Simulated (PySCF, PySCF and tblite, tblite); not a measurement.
# diethyl sulfide (C₄H₁₀S): conformers and averaged spectra

Aim: find the conformers of diethyl sulfide (C₄H₁₀S) (`CCSCC`), weigh them, and average their properties.

Computed with tblite 0.8.0 (tight binding) and PySCF 2.14.0 (DFT, with response routines of our own); each step states its level. Atoms count from 0 throughout.

## 1. The starting structure

15 atoms, charge 0, multiplicity 1; geometry from: MMFF94s geometry.

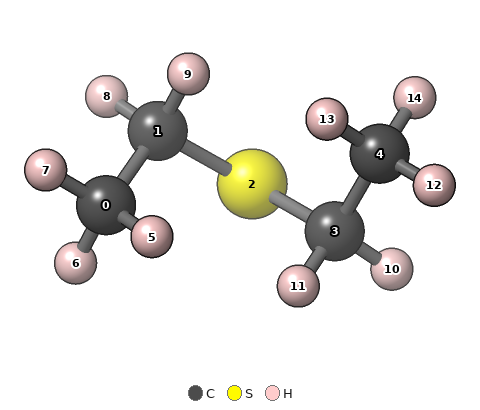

The starting geometry (carbon dark grey, sulfur yellow, hydrogen pink), atoms numbered.

## 2. GFN2-xTB relaxation, conformer 1

What the job is given:

```
{"job": {"xc": "GFN2-xTB", "basis": "xTB", "kind": "relax"}, "charge": 0, "multiplicity": 1}
C     -1.929700    -0.317900     0.122500
C     -1.168400     0.893200    -0.390500
S      0.076600     0.459300    -1.653600
C      1.201300    -0.611800    -0.734700
C      1.904100     0.093900     0.420500
H     -1.307300    -1.005600     0.682700
H     -2.410600    -0.859800    -0.702000
H     -2.726700     0.019700     0.805500
H     -1.859400     1.591500    -0.837600
H     -0.684200     1.416300     0.449800
H      1.950900    -0.979400    -1.439100
H      0.663000    -1.504700    -0.362400
H      2.645600    -0.568200     0.872100
H      1.214200     0.381400     1.204700
H      2.426000     1.000200     0.066400
```

The run is started by

```
OMP_NUM_THREADS=1 python ens_run.py task.json out
```

This one command runs the whole study; its stages follow in the order run.

What it wrote:

```text
step      E/eV     max force
  0    -459.87557    0.989
  1    -459.90740    0.376
  2    -459.91582    0.229
  3    -459.92212    0.201
  4    -459.92599    0.210
  5    -459.92861    0.128
  6    -459.92953    0.062
  7    -459.93006    0.067
  8    -459.93047    0.053
  9    -459.93070    0.035
 10    -459.93070    0.035
 11    -459.93076    0.019
 12    -459.93082    0.017
 13    -459.93085    0.016
 14    -459.93092    0.021
 15    -459.93096    0.021
 16    -459.93102    0.018
 17    -459.93109    0.023
 18    -459.93119    0.030
 19    -459.93129    0.025
 20    -459.93138    0.032
 21    -459.93146    0.029
 22    -459.93154    0.021
 23    -459.93159    0.018
 24    -459.93163    0.021
 25    -459.93166    0.021
 26    -459.93168    0.014
 27    -459.93170    0.015
 28    -459.93172    0.012
 29    -459.93174    0.016
 30    -459.93176    0.014
 31    -459.93177    0.010
 32    -459.93180    0.013
 33    -459.93182    0.013
 34    -459.93185    0.014
 35    -459.93187    0.009
 36    -459.93188    0.011
 37    -459.93190    0.012
 38    -459.93193    0.018
 39    -459.93196    0.019
 40    -459.93199    0.019
 41    -459.93202    0.018
 42    -459.93205    0.018
 43    -459.93211    0.028
 44    -459.93217    0.029
 45    -459.93222    0.017
 46    -459.93225    0.009
 47    -459.93226    0.010
 48    -459.93228    0.013
 49    -459.93229    0.009
 50    -459.93229    0.006
 51    -459.93230    0.005
 52    -459.93231    0.009
 53    -459.93232    0.012
 54    -459.93233    0.011
 55    -459.93235    0.008
 56    -459.93236    0.010
 57    -459.93238    0.012
 58    -459.93240    0.016
 59    -459.93243    0.016
 60    -459.93245    0.018
 61    -459.93248    0.020
 62    -459.93252    0.027
 63    -459.93261    0.045
 64    -459.93277    0.061
 65    -459.93297    0.060
 66    -459.93315    0.037
 67    -459.93326    0.034
 68    -459.93336    0.034
 69    -459.93355    0.052
 70    -459.93370    0.093
 71    -459.93431    0.097
 72    -459.93498    0.092
 73    -459.93558    0.059
 74    -459.93542    0.057
 75    -459.93588    0.031
 76    -459.93598    0.035
 77    -459.93611    0.032
 78    -459.93638    0.028
 79    -459.93649    0.029
 80    -459.93659    0.023
 81    -459.93667    0.019
 82    -459.93674    0.017
 83    -459.93679    0.018
 84    -459.93684    0.014
 85    -459.93688    0.019
 86    -459.93692    0.019
 87    -459.93696    0.016
 88    -459.93699    0.009
 89    -459.93700    0.009
 90    -459.93701    0.008
 91    -459.93702    0.007
 92    -459.93703    0.006
 93    -459.93704    0.006
 94    -459.93704    0.005
 95    -459.93704    0.004
```

The energy fell by 0.061 eV, and the atoms moved 0.34 Å (root mean square).

GFN2-xTB relaxation, conformer 2:

What the job is given:

```
{"job": {"xc": "GFN2-xTB", "basis": "xTB", "kind": "relax"}, "charge": 0, "multiplicity": 1}
C      2.161400     0.398100     0.330900
C      1.271500    -0.743600     0.786200
S     -0.443600    -0.242700     1.060000
C     -0.967000     0.011000    -0.681100
C     -2.462900     0.259200    -0.728100
H      2.118600     1.238000     1.033800
H      1.860200     0.769000    -0.660800
H      3.199400     0.071200     0.263300
H      1.315400    -1.580000     0.082800
H      1.650400    -1.127700     1.755500
H     -0.726000    -0.892900    -1.255400
H     -0.435500     0.854300    -1.096300
H     -2.743800     1.164400    -0.169400
H     -3.028700    -0.585100    -0.339000
H     -2.773900     0.414900    -1.774100
```

What it wrote:

```text
step      E/eV     max force
  0    -459.86042    0.944
  1    -459.88717    0.351
  2    -459.89298    0.169
  3    -459.89620    0.122
  4    -459.89788    0.114
  5    -459.89900    0.082
  6    -459.89949    0.060
  7    -459.89983    0.054
  8    -459.90008    0.037
  9    -459.90008    0.037
 10    -459.90018    0.026
 11    -459.90030    0.027
 12    -459.90035    0.028
 13    -459.90046    0.022
 14    -459.90052    0.021
 15    -459.90057    0.021
 16    -459.90063    0.022
 17    -459.90069    0.017
 18    -459.90074    0.013
 19    -459.90077    0.012
 20    -459.90080    0.013
 21    -459.90082    0.013
 22    -459.90086    0.017
 23    -459.90090    0.019
 24    -459.90093    0.017
 25    -459.90096    0.016
 26    -459.90098    0.014
 27    -459.90101    0.019
 28    -459.90104    0.019
 29    -459.90108    0.018
 30    -459.90112    0.015
 31    -459.90116    0.015
 32    -459.90119    0.019
 33    -459.90121    0.013
 34    -459.90123    0.009
 35    -459.90124    0.010
 36    -459.90125    0.015
 37    -459.90128    0.017
 38    -459.90130    0.016
 39    -459.90133    0.011
 40    -459.90134    0.011
 41    -459.90136    0.014
 42    -459.90137    0.012
 43    -459.90139    0.010
 44    -459.90140    0.005
 45    -459.90140    0.008
 46    -459.90141    0.007
 47    -459.90141    0.005
 48    -459.90142    0.004
 49    -459.90142    0.007
 50    -459.90143    0.010
 51    -459.90143    0.009
 52    -459.90144    0.006
 53    -459.90144    0.006
 54    -459.90145    0.008
 55    -459.90145    0.011
 56    -459.90146    0.013
 57    -459.90147    0.014
 58    -459.90149    0.012
 59    -459.90150    0.010
 60    -459.90151    0.008
 61    -459.90152    0.008
 62    -459.90152    0.006
 63    -459.90152    0.004
```

Gain 0.041 eV; displacement 0.04 Å root mean square.

**GFN2-xTB relaxation, conformer 3**

What the job is given:

```
{"job": {"xc": "GFN2-xTB", "basis": "xTB", "kind": "relax"}, "charge": 0, "multiplicity": 1}
C     -1.894700     0.479200     0.595200
C     -1.292200    -0.585700    -0.294600
S     -0.093000     0.132700    -1.458600
C      1.474800    -0.332800    -0.692100
C      1.724200     0.366200     0.642300
H     -1.157300     1.000300     1.196600
H     -2.623000     0.031000     1.280800
H     -2.436100     1.231700     0.004900
H     -0.803200    -1.368500     0.321900
H     -2.082000    -1.076100    -0.862600
H      2.271000    -0.082500    -1.388100
H      1.498800    -1.429800    -0.550200
H      1.659900     1.457200     0.536700
H      2.733600     0.125700     0.996900
H      1.014800     0.059600     1.408700
```

What it wrote:

```text
step      E/eV     max force
  0    -459.86265    0.929
  1    -459.89264    0.368
  2    -459.90183    0.235
  3    -459.90779    0.183
  4    -459.91084    0.153
  5    -459.91266    0.091
  6    -459.91336    0.062
  7    -459.91384    0.059
  8    -459.91420    0.045
  9    -459.91437    0.027
 10    -459.91437    0.027
 11    -459.91441    0.018
 12    -459.91449    0.014
 13    -459.91451    0.016
 14    -459.91456    0.017
 15    -459.91458    0.013
 16    -459.91461    0.013
 17    -459.91463    0.015
 18    -459.91466    0.014
 19    -459.91468    0.018
 20    -459.91471    0.016
 21    -459.91474    0.013
 22    -459.91477    0.015
 23    -459.91480    0.017
 24    -459.91482    0.020
 25    -459.91485    0.016
 26    -459.91487    0.015
 27    -459.91489    0.013
 28    -459.91491    0.014
 29    -459.91493    0.013
 30    -459.91495    0.012
 31    -459.91497    0.012
 32    -459.91499    0.016
 33    -459.91502    0.020
 34    -459.91505    0.018
 35    -459.91508    0.013
 36    -459.91510    0.012
 37    -459.91514    0.017
 38    -459.91517    0.018
 39    -459.91519    0.012
 40    -459.91521    0.009
 41    -459.91522    0.009
 42    -459.91524    0.015
 43    -459.91526    0.016
 44    -459.91527    0.010
 45    -459.91528    0.006
 46    -459.91528    0.006
 47    -459.91528    0.008
 48    -459.91529    0.011
 49    -459.91530    0.013
 50    -459.91532    0.010
 51    -459.91534    0.010
 52    -459.91536    0.014
 53    -459.91539    0.019
 54    -459.91541    0.017
 55    -459.91542    0.011
 56    -459.91543    0.008
 57    -459.91544    0.010
 58    -459.91545    0.012
 59    -459.91546    0.009
 60    -459.91547    0.005
 61    -459.91547    0.005
 62    -459.91547    0.006
 63    -459.91548    0.006
 64    -459.91548    0.005
 65    -459.91549    0.005
 66    -459.91549    0.005
 67    -459.91549    0.005
 68    -459.91550    0.006
 69    -459.91550    0.005
 70    -459.91551    0.005
 71    -459.91551    0.005
 72    -459.91551    0.004
 73    -459.91551    0.003
```

The energy fell by 0.053 eV, and the atoms moved 0.05 Å (root mean square).

## 3. GFN2-xTB relaxation, conformer 4

What the job is given:

```
{"job": {"xc": "GFN2-xTB", "basis": "xTB", "kind": "relax"}, "charge": 0, "multiplicity": 1}
C     -2.719300     0.032800     0.145800
C     -1.329000    -0.517400     0.288800
S     -0.087600     0.771900    -0.040700
C      1.412300    -0.195400     0.211600
C      2.639200     0.659600     0.000300
H     -3.469000    -0.749000     0.351200
H     -2.908200     0.401700    -0.874500
H     -2.906800     0.861100     0.852300
H     -1.176700    -0.896500     1.319300
H     -1.181800    -1.352200    -0.396100
H      1.418900    -1.049900    -0.476700
H      1.414000    -0.593500     1.245300
H      2.666100     1.508700     0.698000
H      2.679500     1.048700    -1.033500
H      3.544100     0.077500     0.154800
```

What it wrote:

```text
step      E/eV     max force
  0    -459.80986    1.063
  1    -459.84959    0.339
  2    -459.85592    0.187
  3    -459.85923    0.124
  4    -459.86058    0.100
  5    -459.86156    0.079
  6    -459.86186    0.040
  7    -459.86186    0.040
  8    -459.86196    0.029
  9    -459.86225    0.031
 10    -459.86232    0.030
 11    -459.86248    0.023
 12    -459.86259    0.026
 13    -459.86270    0.026
 14    -459.86276    0.023
 15    -459.86281    0.018
 16    -459.86287    0.027
 17    -459.86293    0.028
 18    -459.86298    0.016
 19    -459.86301    0.011
 20    -459.86303    0.007
 21    -459.86304    0.007
 22    -459.86304    0.005
 23    -459.86305    0.006
 24    -459.86305    0.005
 25    -459.86305    0.004
```

Relaxing gained 0.053 eV and moved the atoms by 0.02 Å on average (rms).

## 4. DFT optimisation, conformer 1: PBE0-D3(BJ)/def2-SVP

What the job is given:

```
{"job": {"kind": "geom", "xc": "PBE0", "basis": "def2-SVP", "d3": "d3bj", "grid": 1, "maxiter": 40}, "charge": 0, "multiplicity": 1}
C     -2.156374    -0.370552    -0.027296
C     -1.207107     0.791184    -0.251138
S      0.064085     0.427418    -1.511559
C      1.229184    -0.605271    -0.555718
C      2.137122     0.215726     0.340079
H     -1.626799    -1.242173     0.352182
H     -2.642139    -0.643305    -0.961156
H     -2.919264    -0.091830     0.697331
H     -1.741306     1.656645    -0.641276
H     -0.694816     1.077234     0.666891
H      1.807962    -1.137120    -1.309769
H      0.645291    -1.327159     0.014149
H      2.842886    -0.435971     0.851899
H      1.563236     0.754510     1.091393
H      2.693625     0.938654    -0.251550
```

What it wrote:

```text
step   0  E = -556.07187305  max force = 0.016535
step   1  E = -556.07353226  max force = 0.003291
step   2  E = -556.07360095  max force = 0.000371
step   3  E = -556.07365282  max force = 0.000856
step   4  E = -556.07373933  max force = 0.001710
step   5  E = -556.07375763  max force = 0.001454
step   6  E = -556.07376026  max force = 0.000550
step   7  E = -556.07376851  max force = 0.000152
optimisation converged
```

Run time: 39 s. Hardware: 1 thread of Intel Xeon Platinum 8488C, shared host; peak memory 0.53 GiB.

Gain 0.052 eV; displacement 0.28 Å root mean square.

## 5. DFT optimisation, conformer 2: PBE0-D3(BJ)/def2-SVP

What the job is given:

```
{"job": {"kind": "geom", "xc": "PBE0", "basis": "def2-SVP", "d3": "d3bj", "grid": 1, "maxiter": 40}, "charge": 0, "multiplicity": 1}
C      2.193654     0.398753     0.337320
C      1.284448    -0.733343     0.776799
S     -0.441095    -0.202530     1.041483
C     -0.983844     0.020466    -0.693703
C     -2.482007     0.249550    -0.739201
H      2.143858     1.218129     1.050544
H      1.905920     0.773019    -0.642666
H      3.221776     0.046185     0.280990
H      1.272290    -1.545788     0.049077
H      1.598080    -1.127386     1.742944
H     -0.707711    -0.884262    -1.237649
H     -0.448856     0.875244    -1.108747
H     -2.744692     1.140568    -0.174009
H     -3.007274    -0.598065    -0.305734
H     -2.808961     0.377453    -1.769227
```

What it wrote:

```text
step   0  E = -556.07126232  max force = 0.014392
step   1  E = -556.07284174  max force = 0.003795
step   2  E = -556.07287600  max force = 0.000540
step   3  E = -556.07287731  max force = 0.000155
optimisation converged
```

It took 19 s on 1 thread of Intel Xeon Platinum 8488C, shared host; peak memory 0.5 GiB.

Gain 0.044 eV; displacement 0.05 Å root mean square.

## 6. DFT optimisation, conformer 3: PBE0-D3(BJ)/def2-SVP

What the job is given:

```
{"job": {"kind": "geom", "xc": "PBE0", "basis": "def2-SVP", "d3": "d3bj", "grid": 1, "maxiter": 40}, "charge": 0, "multiplicity": 1}
C     -1.924193     0.465503     0.618936
C     -1.316737    -0.583215    -0.294331
S     -0.084420     0.120646    -1.451287
C      1.487618    -0.351147    -0.651470
C      1.760013     0.392794     0.641691
H     -1.162686     0.937318     1.234738
H     -2.664602     0.005377     1.271224
H     -2.411328     1.237421     0.028318
H     -0.815953    -1.369741     0.268566
H     -2.085381    -1.032390    -0.923104
H      2.244197    -0.115073    -1.399253
H      1.468039    -1.430939    -0.497612
H      1.693959     1.466154     0.479339
H      2.760358     0.154931     0.999347
H      1.046702     0.110351     1.412821
```

What it wrote:

```text
step   0  E = -556.07059840  max force = 0.015249
step   1  E = -556.07229711  max force = 0.003021
step   2  E = -556.07233779  max force = 0.000416
step   3  E = -556.07234175  max force = 0.000125
optimisation converged
```

Run time: 19 s. Hardware: 1 thread of Intel Xeon Platinum 8488C, shared host; peak memory 0.53 GiB.

Relaxing gained 0.047 eV and moved the atoms by 0.04 Å on average (rms).

## 7. DFT optimisation, conformer 4: PBE0-D3(BJ)/def2-SVP

What the job is given:

```
{"job": {"kind": "geom", "xc": "PBE0", "basis": "def2-SVP", "d3": "d3bj", "grid": 1, "maxiter": 40}, "charge": 0, "multiplicity": 1}
C     -2.733902     0.030269     0.148188
C     -1.331349    -0.525593     0.298284
S     -0.097003     0.780626    -0.047063
C      1.421497    -0.205229     0.220046
C      2.648183     0.657458    -0.002614
H     -3.466881    -0.747309     0.353295
H     -2.886656     0.400358    -0.862798
H     -2.889766     0.852909     0.841982
H     -1.156025    -0.881903     1.314931
H     -1.153263    -1.339815    -0.406436
H      1.396569    -1.042187    -0.480060
H      1.389004    -0.586907     1.242047
H      2.647960     1.498598     0.686523
H      2.656755     1.045836    -1.018220
H      3.550463     0.070878     0.157775
```

What it wrote:

```text
step   0  E = -556.07081340  max force = 0.013439
step   1  E = -556.07222663  max force = 0.002626
step   2  E = -556.07224504  max force = 0.000492
step   3  E = -556.07224564  max force = 0.000058
optimisation converged
```

It took 18 s on 1 thread of Intel Xeon Platinum 8488C, shared host; peak memory 0.52 GiB.

Gain 0.039 eV; displacement 0.02 Å root mean square.

## 8. Shieldings, conformer 1: KT2/pcSseg-1

What the job is given:

```
{"job": {"xc": "KT2", "basis": "pcSseg-1", "kind": "nmr", "pop": true}, "charge": 0, "multiplicity": 1}
C     -2.004546    -0.303063     0.237865
C     -1.162186     0.859794    -0.251093
S      0.088565     0.425243    -1.493541
C      1.211319    -0.637824    -0.542296
C      1.963452     0.065008     0.571671
H     -1.393731    -1.056631     0.758543
H     -2.509392    -0.802177    -0.602468
H     -2.771507     0.043558     0.949206
H     -1.788579     1.605122    -0.766293
H     -0.680741     1.388335     0.587793
H      1.910041    -1.019350    -1.303626
H      0.659032    -1.513596    -0.164412
H      2.657094    -0.630142     1.071652
H      1.279425     0.453562     1.341856
H      2.543540     0.913202     0.179036
```

What it wrote:

```text
coarse grid: 12168 points
cycle   1  E = -562.3782054074  dE =  1.278e-01  |g| = 4.716e-01  |ddm| = 3.279e+00
cycle   2  E = -562.3200151335  dE =  5.819e-02  |g| = 6.637e-01  |ddm| = 1.111e+00
cycle   3  E = -562.4403814718  dE = -1.204e-01  |g| = 8.093e-02  |ddm| = 6.401e-01
cycle   4  E = -562.4419304584  dE = -1.549e-03  |g| = 2.464e-02  |ddm| = 1.386e-01
cycle   5  E = -562.4420927403  dE = -1.623e-04  |g| = 4.725e-03  |ddm| = 3.257e-02
cycle   6  E = -562.4420979638  dE = -5.223e-06  |g| = 1.201e-03  |ddm| = 5.075e-03
final grid: 110304 points
cycle   7  E = -562.4723400677  dE = -1.372e-04  |g| = 1.894e-02  |ddm| = 3.401e-02
cycle   8  E = -562.4721815358  dE =  1.585e-04  |g| = 3.018e-02  |ddm| = 4.251e-02
cycle   9  E = -562.4724153570  dE = -2.338e-04  |g| = 2.466e-03  |ddm| = 3.122e-02
cycle  10  E = -562.4724170209  dE = -1.664e-06  |g| = 5.747e-04  |ddm| = 3.964e-03
cycle  11  E = -562.4724171100  dE = -8.907e-08  |g| = 9.790e-05  |ddm| = 6.862e-04
cycle  12  E = -562.4724171121  dE = -2.110e-09  |g| = 3.090e-05  |ddm| = 1.162e-04
cycle  13  E = -562.4724171124  dE = -2.447e-10  |g| = 4.952e-06  |ddm| = 3.640e-05
converged SCF energy = -562.4724171124

GIAO shielding tensors (ppm)
atom      isotropic    diamagn.    paramagn.     s11        s22        s33       span
  0 C      168.674     248.607     -79.933    144.749    174.843    186.431     41.681
  1 C      156.376     250.759     -94.384    137.478    158.197    173.453     35.975
  2 S      476.734    1059.237    -582.503    416.189    424.591    589.421    173.232
  3 C      156.394     250.757     -94.363    137.503    158.204    173.475     35.972
  4 C      168.687     248.593     -79.906    144.829    174.831    186.403     41.574
  5 H       29.793      31.409      -1.617     24.763     30.311     34.303      9.540
  6 H       30.388      29.230       1.159     26.610     28.082     36.473      9.863
  7 H       29.928      28.278       1.650     25.172     27.132     37.480     12.308
  8 H       29.100      29.958      -0.859     23.043     27.990     36.267     13.224
  9 H       28.242      31.964      -3.722     22.669     28.285     33.774     11.105
 10 H       29.098      29.953      -0.855     23.035     27.994     36.264     13.229
 11 H       28.244      31.967      -3.723     22.668     28.294     33.770     11.102
 12 H       29.931      28.273       1.658     25.171     27.136     37.486     12.315
 13 H       29.797      31.403      -1.606     24.770     30.314     34.307      9.538
 14 H       30.387      29.220       1.168     26.611     28.073     36.478      9.867
```

Wall time 22 s (1 thread of Intel Xeon Platinum 8488C, shared host); peak memory 0.76 GiB.

In short: HOMO -5.15 eV, LUMO 0.23 eV; dipole 1.65 D.

The fields below are evaluated on a grid from the run's orbitals.

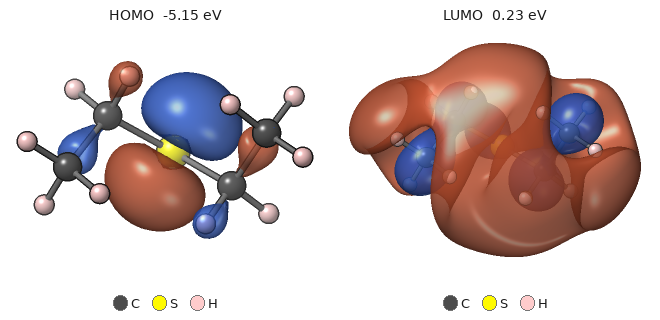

Frontier orbitals at KT2/pcSseg-1; each surface holds 70 % of the orbital's density, blue and red mark the sign.

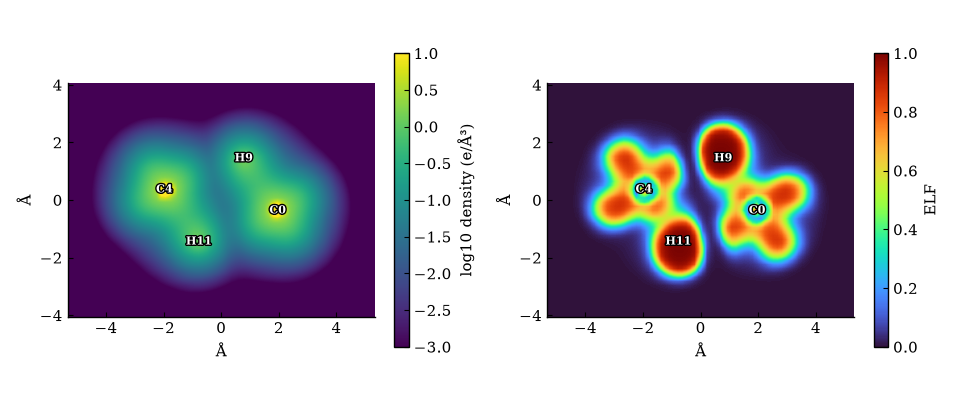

Density (left) and ELF (right) in a plane through or near 4 of the atoms.

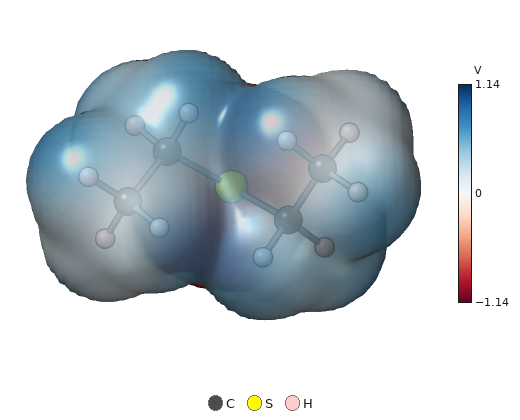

The potential that a unit positive charge feels on the 0.002 e/bohr³ surface, from -1.14 V near S2 to 0.71 V near H8.

## 9. Single-point energy, conformer 1: PBE0/def2-SVP

The job, as its differences from that of step 8:

```diff
@@ -1,2 +1,2 @@
-{"job": {"xc": "KT2", "basis": "pcSseg-1", "kind": "nmr", "pop": true}, "charge": 0, "multiplicity": 1}
+{"job": {"xc": "PBE0", "basis": "def2-SVP", "kind": "sp"}, "charge": 0, "multiplicity": 1}
 C     -2.004546    -0.303063     0.237865
```

What it wrote:

```text
coarse grid: 12168 points
cycle   1  E = -555.9756400796  dE =  1.610e-01  |g| = 3.015e-01  |ddm| = 3.656e+00
cycle   2  E = -555.9790958052  dE = -3.456e-03  |g| = 3.006e-01  |ddm| = 7.612e-01
cycle   3  E = -556.0030384807  dE = -2.394e-02  |g| = 3.139e-02  |ddm| = 3.134e-01
cycle   4  E = -556.0032514666  dE = -2.130e-04  |g| = 1.593e-02  |ddm| = 7.408e-02
cycle   5  E = -556.0033218365  dE = -7.037e-05  |g| = 3.448e-03  |ddm| = 2.577e-02
cycle   6  E = -556.0033246661  dE = -2.830e-06  |g| = 7.159e-04  |ddm| = 3.700e-03
final grid: 110304 points
cycle   7  E = -556.0630508321  dE = -2.089e-05  |g| = 8.771e-03  |ddm| = 2.684e-02
cycle   8  E = -556.0630382692  dE =  1.256e-05  |g| = 1.112e-02  |ddm| = 1.979e-02
cycle   9  E = -556.0630711147  dE = -3.285e-05  |g| = 5.607e-04  |ddm| = 1.172e-02
cycle  10  E = -556.0630711965  dE = -8.181e-08  |g| = 1.351e-04  |ddm| = 7.705e-04
cycle  11  E = -556.0630712009  dE = -4.330e-09  |g| = 3.089e-05  |ddm| = 1.444e-04
cycle  12  E = -556.0630712011  dE = -2.487e-10  |g| = 6.064e-06  |ddm| = 4.401e-05
converged SCF energy = -556.0630712011
```

Wall time 3.7 s (1 thread of Intel Xeon Platinum 8488C, shared host); peak memory 0.67 GiB.

This run: HOMO -6.13 eV, LUMO 1.54 eV; dipole 1.62 D.

(Part 1 of 2 ends here.)
